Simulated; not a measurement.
# Ionisation potential and electron affinity of PtSe2/PtSe2 (1T bilayer)

Aim: where the band edges of PtSe2/PtSe2 (1T bilayer) lie below the vacuum, level by level.

Method: density functionals and G0W0, plane waves, PAW, Coulomb interaction cut off across the vacuum.

### Step 1. Starting point

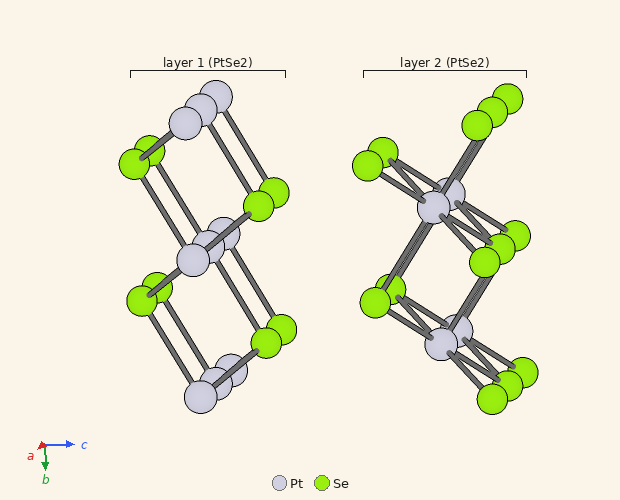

Start, viewed from the side, with the c axis across the page; platinum light grey, selenium green. 2×2×1 cells are drawn. Bonds to atoms that aren't drawn are left out. Some periodic images of atoms are drawn too.

The cell holds 6 atoms: 2 Pt and 4 Se. Its edges and angles: a = 3.722 Å, b = 3.722 Å, c = 39.000 Å, α = 90.0°, β = 90.0°, γ = 120.0°. It derives from Pt1Se2. Regions: layer 1 (PtSe2), 3 atoms (1 Pt and 2 Se); layer 2 (PtSe2), 3 atoms (1 Pt and 2 Se). Vacuum lies along c.

The structure was relaxed with PBE-D3(BJ). In the band run's own cell and settings the largest force is 0.11 eV/Å. The runs that relaxed it are not among those shown. Spin-orbit coupling is left out unless a step names it. The Coulomb interaction is cut off across the vacuum.

### Step 2. PBE, 6×6×1 mesh

The cheap functional maps the bands first; the places of the edges decide which points the dearer methods must see.

This step: DFT, PBE, plane waves, PAW; PAW set soft_1.

input.yaml

```yaml
crystal:
  lattice:
    - [3.7216582853, 0.0, 0.0]
    - [-1.8608291427, 3.2230506193, 0.0]
    - [0.0, 0.0, 39.0]
  atoms:
    - { symbol: Pt, position: [0.0, 0.0, 0.4328692957] }
    - { symbol: Se, position: [0.3333333333, 0.6666666667, 0.4662805225] }
    - { symbol: Se, position: [0.6666666667, 0.3333333333, 0.3989890657] }
    - { symbol: Pt, position: [0.3333333333, 0.6666666667, 0.5671446757] }
    - { symbol: Se, position: [0.0, 0.0, 0.6010109343] }
    - { symbol: Se, position: [0.6666666667, 0.3333333333, 0.5335265406] }
  periodic: [true, true, false]
kpoints:
  mp_grid: { grid: [6, 6, 1] }
  band_path:
    path:
      - [0, 0, 0]
      - [0.5, 0, 0]
      - [0.3333333333333, 0.3333333333333, 0]
      - [0, 0, 0]
    npoints: 10
hamiltonian:
  xc: pbe
  pseudopotentials: { kind: paw, paw: { folder: soft_1 } }
scf:
  occupations: { method: fermi_dirac, width: 0.02 }
  n_extra_bands: 6
output:
  eigenvalues: true
  forces: true
  stress: true
  write_density: true
  write_potential: true
  elf: true
  volumetric_format: npy
```

Started as:

```bash
> dft run input.yaml --threads 3 --pin off --max-ram 92160MiB --backend cuda --events-out ev --progress --plain --runs-dir out --devices 1 --max-vram 13GiB
```

Numbers of over 12 decimals in the logs are rounded to 6 here.

The log of the run:

```text
scf.n_extra_bands = 6 over 50 filled bands (N_el = 100.0): the run solves 56 bands
GPUs: using 1 of 1 available (devices: 1).
Engine: dft, x86_64-unknown-linux-gnu
Pseudopotentials: kind: paw
Pseudopotential: Pt, paw, valence charge 18, recommended cutoff 420 eV (normal), soft_1/Pt.paw
Pseudopotential: Se, paw, valence charge 16, recommended cutoff 420 eV (normal), soft_1/Se.paw
Functional definition: PBE
  parameter kappa = 0.804
  parameter beta = 0.066725
  exchange = pbe_x(kappa = kappa, mu = beta*pi^2/3)
  correlation = pbe_c(beta = beta)
device memory: the entry about to start is reckoned to put 6.0 GiB on a device that reports 57.1 GiB free (of which the cap on the GPU budget leaves the run 13.0 GiB)
GPU FFT provider: cuFFT
GPU libraries: cuBLAS 13.8.2, cuFFT 12.4.0, cuSOLVER 12.3.4
Crystal: 6 atoms, lattice volume = 467.809 Å³
Basis set: ecut = 420 eV, 9215 PW (Γ), exchange–correlation on 50×50×540 points (8 copies of the dense FFT grid, shifted against one another)
Bands: 56, of which v1, the nominal top of the filled ones, is band 50 counted from 1 (49 counted from 0)
Symmetry: 6 space group operations
Space group: P3m1 (ITA 156), of the structure as read, at distance tolerance 7.8e-5 Å
k-points: 7 of 36 (time reversal used)
Non-local potential: Pt, projectors of the file, l = 0: 3, l = 1: 2, l = 2: 2, l = 3: 1
Non-local potential: Se, projectors of the file, l = 0: 2, l = 1: 2, l = 2: 3, l = 3: 1
PAW form: soft (Blöchl's): semilocal exchange-correlation on the pseudo side does not see the compensation charge
PAW one-centre angular grid: Pt, 590 points (default); XC on 64 Gauss nodes
PAW one-centre angular grid: Se, 590 points (default); XC on 64 Gauss nodes
Initial density: superposition of atomic densities (neutral atoms: chi_scale 0, normalization atom)
Initial wavefunctions: pseudopotential atomic-orbital guess
GPU buffer pool allocated for 168750 grid points (all kernels)
GPU transforms: local potential and band sums: pruned to the plane-wave sphere, on 25×25×270
Functional: x = pbe(κ = 0.804, μ = 0.219515), c = pbe(β = 0.066725)
SCF iter   1: F=—  HF=-46929.630638 eV  |F-HF|=—  |Δ(HF+E_count)|=         —  Δρ=4.12e-2  dr2=8.74e0  ethr=3.10e-3  ⟨swp⟩=12.7  Hψ=2002  notcnv=0
preconditioner: auto → Resta (q_TF=auto, 2.110 Å⁻¹)  ε∞=3.0  [insulator: Δε(μ)=1.244 eV  Ē_g=8.037 eV  σ=0.020 eV  W_gap=1.00  n_scr=92 (ndim 8)  ℏωp=11.4 eV  f_vac=0.711  D(μ)=0.00/eV (n_scr^D=0)  ε∞_Penn≈3.0  vacuum switching on, ρ_ref=4.7e-3 e/Å³]
SCF iter   2: F=—  HF=-46928.710776 eV  |F-HF|=—  |Δ(HF+E_count)|=   9.20e-1  Δρ=2.02e-2  dr2=3.58e0  ethr=3.10e-3  ⟨swp⟩=4.0  Hψ=1014  notcnv=0  defer=14
SCF iter   3: F=—  HF=-46928.107085 eV  |F-HF|=—  |Δ(HF+E_count)|=   6.04e-1  Δρ=9.20e-3  dr2=2.85e-1  ethr=3.10e-3  ⟨swp⟩=3.0  Hψ=698  notcnv=0  defer=11
SCF iter   4: F=—  HF=-46928.125032 eV  |F-HF|=—  |Δ(HF+E_count)|=   1.79e-2  Δρ=4.93e-3  dr2=1.18e0  ethr=2.85e-4  ⟨swp⟩=5.1  Hψ=901  notcnv=0  defer=10
SCF iter   5: F=—  HF=-46928.069583 eV  |F-HF|=—  |Δ(HF+E_count)|=   5.54e-2  Δρ=1.23e-3  dr2=5.97e-2  ethr=2.85e-4  ⟨swp⟩=4.1  Hψ=677  notcnv=0  defer=10
SCF iter   6: F=—  HF=-46928.063347 eV  |F-HF|=—  |Δ(HF+E_count)|=   6.24e-3  Δρ=5.34e-4  dr2=4.68e-3  ethr=5.97e-5  ⟨swp⟩=4.0  Hψ=673  notcnv=0  defer=10
SCF iter   7: F=—  HF=-46928.063646 eV  |F-HF|=—  |Δ(HF+E_count)|=   3.00e-4  Δρ=2.50e-4  dr2=4.23e-4  ethr=4.68e-6  ⟨swp⟩=2.9  Hψ=597  notcnv=0  defer=10
SCF iter   8: F=—  HF=-46928.063946 eV  |F-HF|=—  |Δ(HF+E_count)|=   3.00e-4  Δρ=9.77e-5  dr2=9.89e-5  ethr=4.23e-7  ⟨swp⟩=3.0  Hψ=702  notcnv=0  defer=10
SCF iter   9: F=—  HF=-46928.064123 eV  |F-HF|=—  |Δ(HF+E_count)|=   1.77e-4  Δρ=4.87e-5  dr2=2.00e-5  ethr=9.89e-8  ⟨swp⟩=3.0  Hψ=648  notcnv=0  defer=10
SCF iter  10: F=—  HF=-46928.064125 eV  |F-HF|=—  |Δ(HF+E_count)|=   1.70e-6  Δρ=1.44e-5  dr2=7.97e-7  ethr=2.00e-8  ⟨swp⟩=3.0  Hψ=684  notcnv=0  defer=10
SCF iter  11: F=—  HF=-46928.064126 eV  |F-HF|=—  |Δ(HF+E_count)|=   1.28e-6  Δρ=4.98e-6  dr2=1.82e-7  ethr=7.97e-10  ⟨swp⟩=4.1  Hψ=934  notcnv=0  defer=10
SCF iter  12: F=-46928.064126 eV  HF=-46928.064126 eV  |F-HF|=4.63e-8  |Δ(HF+E_count)|=   1.63e-7  Δρ=1.43e-6  dr2=1.45e-8  ethr=1.00e-10  ⟨swp⟩=25.1  Hψ=3886  notcnv=0
SCF 1 converged in 12 iterations: F = -46928.064126 eV  dr2 = 1.45e-8
  Residual-converged pass: ⟨swp⟩=1.0  Hψ=420  notcnv=0  max |occ|·‖R‖ = 7.0e-9 eV (tolerance 1.0e-8 eV)  dr2=1.45e-8  dr2_onsite=1.09e-9  max |Δocc| = 3.7e-20
[...]
device memory: the entry about to start is reckoned to put 4.3 GiB on a device that reports 52.3 GiB free (of which the cap on the GPU budget leaves the run 13.0 GiB)
NSCF: frozen V_eff on 31 k-points
WARN: The input density's exchange-correlation potential varies sharply where the density is thin. Do not read a vacuum level from v_tot or v_xc, or from such a field of the output density. On a cell that repeats whose density bears no net charge and no dipole along the vacuum's axis use v_es (v_loc + v_h of the components); under efield.dipole_correction with no amplitude use v_es + v_field, which holds any external [...]
SCF converged after 12 iterations
Free energy (F): -46928.064126 eV
Harris-Foulkes:  -46928.064126 eV  (|F-HF|=4.63e-8)
Internal energy: -46928.064126 eV  (E = F + TS)
E sigma→0 (E₀):  -46928.064126 eV
Fermi energy:    -4.722077 eV
--- Per-component energies (eV) ---
  E_band       = -3699.984631
  E_kinetic    = 1633.910723
  E_local      = -501782.734760  (includes V_loc(G=0)·N_el)
  E_nonlocal   = -1008.708071
  E_hartree    = 249875.906470
  E_xc         = -804.893510
  E_vxc        = -904.087383  (∫ρ·V_xc dr)
  E_paw        = -27489.006006  (= ΣΔE_a)
  E_vpaw       = -1390.156456  (= ΣTr[D̂ρ^β])
  E_aug_tail   = 0.000796  (compensation charges beyond the density's cutoff)
  E_ewald      = 232647.460231
  E_smearing   = -0.000000  (= −TS)
  E_closure    = -0.000000  (closes the sum)
  Σ components = -46928.064126   (vs F -46928.064126, Δ=0.00e0)
--- Forces (eV/Å), atoms counted from 1 ---
  atom   1  Pt     0.00000000     0.00000000    -0.10023155
  atom   2  Se     0.00000000    -0.00000000    -0.04931036
  atom   3  Se    -0.00000000     0.00000000    -0.10761615
  atom   4  Pt     0.00000000     0.00000000     0.09679944
  atom   5  Se    -0.00000000    -0.00000000     0.10746252
  atom   6  Se     0.00000000    -0.00000000     0.05290072
  max |Σ_I F_I| component: 4.61e-6 eV/Å
--- 2D stress c σ (N/m, compression-positive) ---
        3.068735       0.000000       0.000000
        0.000000       3.068735       0.000000
        0.000000       0.000000       0.000000
  P = ½ c Tr σ = 3.0687 N/m
--- Band table (eV; the first three rows and the last of 7) ---
  k-point 0: bands = [... 46 lower, -5.8950, -5.6517, -5.6517, -5.2797, -2.9349, -2.9349, -2.6362, -2.6362, ... 2 higher]
  k-point 1: bands = [... 46 lower, -5.9735, -5.8551, -5.6986, -5.1621, -4.0505, -3.7270, -3.2916, -2.8990, ... 2 higher]
  k-point 2: bands = [... 46 lower, -6.7250, -6.4756, -6.4536, -6.0531, -4.1712, -3.4055, -3.3977, -2.8894, ... 2 higher]
  k-point 6: bands = [... 46 lower, -6.9147, -6.7126, -6.5368, -6.5258, -4.3036, -3.9984, -3.8890, -3.3532, ... 2 higher]
```

The job ended after 12 s (1 × NVIDIA H100 80GB HBM3 (shared by 6 runs) with 3 threads of AMD EPYC 7R13 (Zen 3), shared host; peak memory 1.1 GiB; 10 s of CPU time).

Numbers from this step:

```
filled bands                    : 50
gap                             : 0.4395 eV
valence top at                  : k = (0.067, 0.067, 0.000)
conduction bottom at            : k = (0.250, 0.000, 0.000)
least direct gap                : 1.076 eV
cell height                     : 39.00 Å
thickness between outer atoms   : 7.879 Å
ionisation potential (top face) : 4.900 eV
electron affinity (top face)    : 4.461 eV
```

The gap is indirect, with the least direct gap 0.64 eV higher.

Table of planar mean of the electrostatic potential energy by height above the sheet's middle:

```tsv
height above the sheet's middle (Å)	planar mean of the electrostatic potential energy (eV)
-10	0.0482
-8	0.0477
-6	-0.0638
-4	-7.11
-2	-13.9
0	-1.86
2	-13.9
4	-7.20
6	-0.160
8	-0.0486
10	-0.0482
```

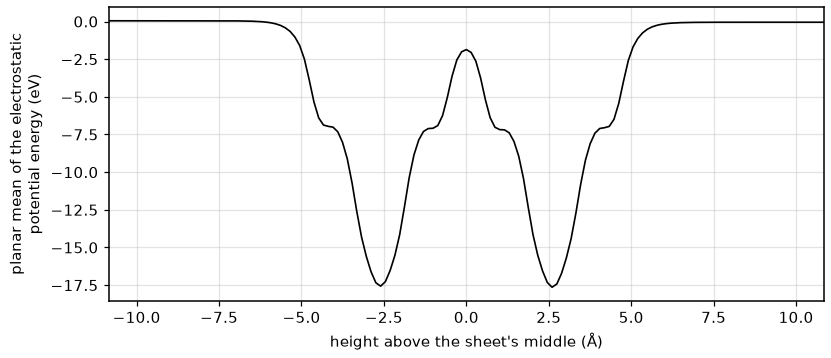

Planar mean of the electrostatic potential energy, plotted against height above the sheet's middle.

### Step 3. HSE06, 6×6×1 mesh

HSE06 mixes in a quarter of exact exchange at short range. Exchange couples all pairs of k points, which makes a full band path dear, so levels are read on the mesh and at chosen points.

This step: DFT, HSE06, plane waves, PAW; PAW set soft_1.

Changes to input.yaml since step 2:

```diff
@@ -17,12 +17,14 @@
     path:
-      - [0, 0, 0]
-      - [0.5, 0, 0]
-      - [0.3333333333333, 0.3333333333333, 0]
-      - [0, 0, 0]
-    npoints: 10
+      - [0.0, 0.0, 0.0]
+      - [0.5, 0.0, 0.0]
+      - [0.3333333333, 0.3333333333, 0.0]
+      - [0.0666666667, 0.0666666667, 0.0]
+      - [0.25, 0.0, 0.0]
+      - [0.2, 0.0, 0.0]
+    npoints: 1
 hamiltonian:
-  xc: pbe
+  xc: hse06
   pseudopotentials: { kind: paw, paw: { folder: soft_1 } }
 scf:
-  occupations: { method: fermi_dirac, width: 0.02 }
+  occupations: { method: fixed }
   n_extra_bands: 6
@@ -30,7 +32 @@
   eigenvalues: true
-  forces: true
-  stress: true
-  write_density: true
-  write_potential: true
-  elf: true
-  volumetric_format: npy
```

The log of the run:

```text
[...]
GPUs: using 1 of 1 available (devices: 1).
[...]
davidson cushion auto → on  (no smearing: the cushion is to keep the highest requested band from converging to the state above it; pin scf.eigensolver.cushion to override)
[...]
GPU FFT provider: cuFFT
GPU libraries: cuBLAS 13.8.2, cuFFT 12.4.0, cuSOLVER 12.3.4
Crystal: 6 atoms, lattice volume = 467.809 Å³
Basis set: ecut = 420 eV, 9215 PW (Γ)
Bands: 56, of which v1, the nominal top of the filled ones, is band 50 counted from 1 (49 counted from 0)
[... 1 set-up line left out ...]
[...]
k-points: 7 of 36 (time reversal used)
[...]
GPU buffer pool allocated for 168750 grid points (all kernels)
[...]
iter 1 solved again at ethr=8.69e-3 eV; its pass at ethr=1.00e-1 eV (dr2=8.69e0 eV) is discarded
[...]
NSCF: frozen V_eff on 6 k-points
hybrid SCF converged: 2 outer / 17 inner (+11 warm-up), last move |dexx| = 7.83e-6 eV, tail = 2.91e-7 eV
Stability not checked: this state was not tested for a lower state beside it, because the functional holds exact exchange (a hybrid, or Hartree-Fock), whose exchange loop this test does not read (fock_operator; see scf.lower_state_search)
Free energy (F): -46938.353709 eV
Frozen-core exchange: fock
[...]
Internal energy: -46938.353709 eV  (E = F + TS)
E sigma→0 (E₀):  -46938.353709 eV
Fermi energy:    -5.585124 eV
[...]
--- Band table (eV; the first three rows and the last of 7) ---
  k-point 0: bands = [... 46 lower, -6.3706, -6.0978, -6.0978, -5.6133, -2.7849, -2.7849, -2.4397, -2.4397, ... 2 higher]
  k-point 1: bands = [... 46 lower, -6.5524, -6.4381, -6.2381, -5.5851, -3.9805, -3.6228, -3.1355, -2.6901, ... 2 higher]
  k-point 2: bands = [... 46 lower, -7.4672, -7.1443, -7.0986, -6.6647, -4.0682, -3.2355, -3.2333, -2.6564, ... 2 higher]
  k-point 6: bands = [... 46 lower, -7.9138, -7.6677, -7.4201, -7.4007, -4.1846, -3.8578, -3.7131, -3.1380, ... 2 higher]
  the weakly bound empty levels are not read free of the cell's end (exact_exchange)
```

The job ended after 52 s (1 × NVIDIA H100 80GB HBM3 (shared by 6 runs) with 3 threads; peak memory 2 GiB; 77 s of CPU time).

Numbers from this step:

| Item | Value |
| --- | --- |
| gap | 0.9097 eV |
| valence top at | k = (0.067, 0.067, 0.000) |
| conduction bottom at | k = (0.250, 0.000, 0.000) |
| least direct gap | 1.591 eV |
| cell height | 39.00 Å |
| thickness between outer atoms | 7.879 Å |
| ionisation potential (top face) | 5.280 eV |
| electron affinity (top face) | 4.370 eV |
| exact-exchange fraction | 0.25 |

The gap stands +0.47 eV against PBE.

### Step 4. G0W0@PBE, 360 bands, 6×6×1 mesh

Now the one-shot GW correction: screening in the RPA, then the self-energy of the levels asked for. This step takes PAW set soft_1 files.

This step: G0W0 on PBE, plane waves, PAW; PAW set soft_1.

Changes to input.yaml since step 3:

```diff
@@ -15,13 +15,4 @@
   mp_grid: { grid: [6, 6, 1] }
-  band_path:
-    path:
-      - [0.0, 0.0, 0.0]
-      - [0.5, 0.0, 0.0]
-      - [0.3333333333, 0.3333333333, 0.0]
-      - [0.0666666667, 0.0666666667, 0.0]
-      - [0.25, 0.0, 0.0]
-      - [0.2, 0.0, 0.0]
-    npoints: 1
 hamiltonian:
-  xc: hse06
+  xc: pbe
   pseudopotentials: { kind: paw, paw: { folder: soft_1 } }
@@ -29,4 +20,7 @@
   occupations: { method: fixed }
-  n_extra_bands: 6
-output:
-  eigenvalues: true
+gw:
+  n_empty_bands: 310
+  ecut_chi: 44
+  qp_bands: [v2, c2]
+  qp_kpoints: band_edges
+  screening: { model: contour_deformation }
```

The log of the run:

```text
GPUs: using 1 of 1 available (devices: 1).
[...]
GPU FFT provider: cuFFT
GPU libraries: cuBLAS 13.8.2, cuFFT 12.4.0, cuSOLVER 12.3.4
Crystal: 6 atoms, lattice volume = 467.809 Å³
Basis set: ecut = 420 eV, 9215 PW (Γ)
Bands: 60, of which v1, the nominal top of the filled ones, is band 50 counted from 1 (49 counted from 0)
[... 1 set-up line left out ...]
[...]
k-points: 7 of 36 (time reversal used)
[...]
1    52     -3.7269   -16.0614    -2.4152   -19.0815  0.7217    -3.1038    -3.1221  root
[...]
6    49     -6.5366   -24.5284     3.4569   -21.0776  0.7002    -6.5305    -6.5305  root
     6    50     -6.5257   -24.5993     3.5064   -21.0932  0.6955    -6.5253    -6.5253  root
     6    51     -4.3035   -16.6275    -2.5251   -19.7800  0.7228    -3.6582    -3.6762  root
     6    52     -3.9984   -15.9040    -2.7634   -19.2805  0.7167    -3.3642    -3.3852  root
[key lines of the parts left out:]
SCF converged after 14 iterations
Free energy (F): -46928.064135 eV
Fermi energy:    -5.162025 eV
```

Wall time 55 s (1 × NVIDIA H100 80GB HBM3 (shared by 6 runs) with 3 threads); peak memory 1.7 GiB.

This step gave:

| Property | Result |
| --- | --- |
| bands summed | 360 |
| plane waves in the screening matrix | 283 |
| G0W0 gap on the mesh | 1.356 eV |
| k of the valence top | 0, 0.1667, 0 |
| k of the conduction bottom | 0.3333, 0.3333, 0 |
| starting gap on the mesh | 0.8585 eV |
| least direct G0W0 gap on the computed points | 1.566 eV |

The gap on the mesh goes from 0.86 eV to 1.36 eV, a correction of +0.50 eV. Between the two edge states, bare exchange in place of the xc potential would open the gap by 4.48 eV, and correlation takes back 3.98 eV. The start differs from the 0.44 eV found before because this mesh misses an edge.

### Step 5. G0W0@PBE, 810 bands, 6×6×1 mesh

Bands and screening cutoff are moved together, since each hides the error of the other.

Changes to input.yaml since step 4:

```diff
@@ -20,5 +20,6 @@
   occupations: { method: fixed }
+  convergence: { dr2_threshold: 1.0e-10 }
 gw:
-  n_empty_bands: 310
-  ecut_chi: 44
+  n_empty_bands: 760
+  ecut_chi: 80.0
   qp_bands: [v2, c2]
```

The log of the run:

```text
GPUs: using 1 of 1 available (devices: 1).
[...]
GPU FFT provider: cuFFT
GPU libraries: cuBLAS 13.8.2, cuFFT 12.4.0, cuSOLVER 12.3.4
Crystal: 6 atoms, lattice volume = 467.809 Å³
Basis set: ecut = 420 eV, 9215 PW (Γ)
Bands: 60, of which v1, the nominal top of the filled ones, is band 50 counted from 1 (49 counted from 0)
[... 1 set-up line left out ...]
[...]
k-points: 7 of 36 (time reversal used)
[...]
1    52     -3.7269   -16.0614    -2.6794   -19.0815  0.7166    -3.3804    -3.3863  root
[...]
6    49     -6.5366   -24.5284     3.2009   -21.0776  0.6948    -6.7898    -6.7866  root
     6    50     -6.5257   -24.5993     3.2518   -21.0932  0.6905    -6.7830    -6.7799  root
     6    51     -4.3035   -16.6276    -2.7703   -19.7800  0.7182    -3.9158    -3.9214  root
     6    52     -3.9983   -15.9040    -3.0133   -19.2805  0.7118    -3.6292    -3.6352  root
[key lines of the parts left out:]
SCF converged after 17 iterations
Free energy (F): -46928.064135 eV
Fermi energy:    -5.162022 eV
```

Elapsed: 65 s, on 1 × NVIDIA H100 80GB HBM3 (shared by 6 runs) with 3 threads; peak memory 2.8 GiB.

Numbers from this step:

| Item | Value |
| --- | --- |
| bands summed | 810 |
| plane waves in the screening matrix | 771 |
| G0W0 gap on the mesh | 1.418 eV |
| k of the valence top | 0, 0.1667, 0 |
| k of the conduction bottom | 0.3333, 0.3333, 0 |
| starting gap on the mesh | 0.8585 eV |
| least direct G0W0 gap on the computed points | 1.618 eV |

Against the run with 6×6×1 mesh, 310 empty bands, screening to 44 eV, PAW set soft_1 files, the gap moves by +0.06 eV.

### Step 6. Edges on one scale

Energies in eV below the vacuum level of the top face. Times are wall times on 1 × NVIDIA H100 80GB HBM3 (shared by 6 runs) with 3 threads of AMD EPYC 7R13 (Zen 3), shared host, good to a factor of about two.

```tsv
level	mesh	ionisation potential	electron affinity	difference	time
PBE	6×6×1	4.90	4.46	0.44	12 s
HSE06	6×6×1	5.28	4.37	0.91	52 s
G0W0@PBE, 360 bands	6×6×1	4.98	3.63	1.36	55 s
G0W0@PBE, 810 bands	6×6×1	5.29	3.87	1.42	65 s
```

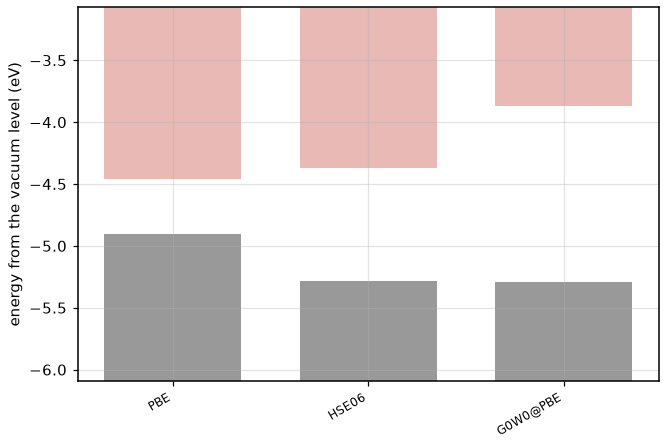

Valence (lower) and conduction (upper) bands against the vacuum level.

### Step 7. Results

```
PBE                                           : IP 4.90 eV, EA 4.46 eV
HSE06                                         : IP 5.28 eV, EA 4.37 eV
G0W0@PBE, 810 bands (short of the band limit) : IP 5.29 eV, EA 3.87 eV
estimated G0W0 limit                          : IP 5.54 eV, EA 4.07 eV
known limits                                  : not at the basis limit; coarse mesh for a sheet; no spin polarisation; d states lean on the start; no spin-orbit coupling
```

From 360 to 810 bands the ionisation potential grows by +0.31 eV while the gap changes by +0.06 eV. A line in one over the bands estimates limits of 5.54 eV and 4.07 eV. The sheet has a dipole: the vacuum levels of its two faces differ (by 0.10 eV in one of the runs), so the bottom face's values shift. The 6×6×1 mesh misses a band edge: over a band path and the mesh of a run apart the PBE gap is 0.44 eV, so the G0W0 gap over the zone may lie about 0.42 eV below its value on the mesh. Absolute G0W0 levels, the valence edge above all, usually converge more slowly with bands than the gap, and all values hold for this one mesh. The mesh in the plane is coarse for a sheet; gap and any exciton binding can still move on denser ones. The runs have no spin polarisation. For a closed low-spin shell that is the natural state; where a d or f shell is open it is a constraint, and the gap is then not the crystal's own. With d states at the gap, one-shot GW leans hard on its start. The many-body steps are scalar-relativistic: spin-orbit coupling is not in them.

[Paths, hosts, dates, memory and timing lines, banners, echoed tables and standing remarks are left out of the program output.]

[Logs are printed without paths, hosts, clocks, repeated set-up lines and the standing remarks that a program may print on its own settings, such as how far it seeks lower states.]

[Runs of the session that timed out or met a known fault of the program may be left out.]

[Cells called generated may have been cut or substituted from an entry of the Crystallography Open Database or the Materials Project.]

[Hosts, paths, dates, database ids (printed as entryN), source tags and the programs' standing remarks are cut or masked in the printed files.]
